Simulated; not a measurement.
# Which axis? Three views of LuSb

LuSb (space group P6₃/mmc, No. 194), with a = 5.111 Å and c = 5.935 Å. The picture shows the structure after relaxing cell and atoms with PBEsol.

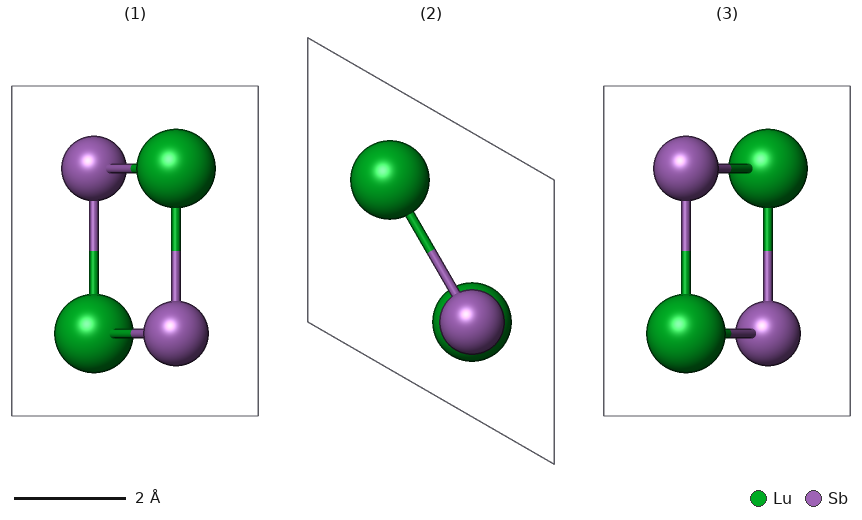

**Which panel looks down c?** Panel (2). Down c the outline of a hexagonal cell is a rhombus with angles of 60° and 120°, 5.11 Å on a side. The other two show rectangles of 4.43 by 5.93 Å, since a and b make an angle of 120° and so one of them is seen foreshortened.

Atoms that lie behind one another merge in such a view: the 4 balls drawn show at 4 places down a, 4 places down b and 2 places down c.

This arrangement was built for the calculation; it isn't taken from a measured crystal.

Cost of the run (cell relaxation, PBEsol, LuSb, 4 atoms, k-mesh 9×9×8, cutoff 420 eV): 80 s of wall time on 2 threads of Arm Neoverse V2, shared host.
